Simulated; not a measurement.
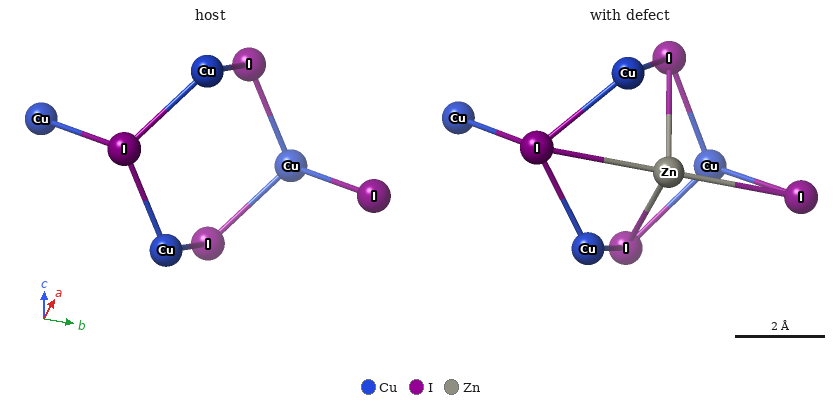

Left: perfect CuI. Right: the same region with one point defect, after relaxing the atoms in a supercell of 64 sites. The picture is a ball-and-stick view of the atoms within 4.6 Å of one point, in a slice 3.4 Å thick across the line of sight, seen from a free direction.

Computed with DFT, PBEsol, PAW, plane waves. (plane-wave cutoff 420 eV; k-point mesh 1 × 1 × 1; mesh shifted by (0.25, 0.25, 0.25); no spin polarisation) Fermi-Dirac smearing of 0.01 eV. The axes drawn are those of the host's conventional cell.

**Which defect is it?**

An extra zinc atom is put between the host's atoms (an interstitial).

The charge state of the cell is 0.

**What does the relaxation do around it?**

The Zn atom starts with 4 I at 2.57 to 2.58 Å, 6 Cu at 2.97 Å around its place and ends with 4 Cu at 2.49 to 2.51 Å. Of the host's atoms, an iodine atom moves furthest from its site, by 0.18 Å. The Zn atom itself moves 2.56 Å from where it was put.

Run time: the PBEsol relaxation behind this (65 atoms in its input) took 57 s of wall time on one NVIDIA H100 GPU, with 4 threads of AMD EPYC 7R13. The machine was shared, so the time is rough. The program was a development build.
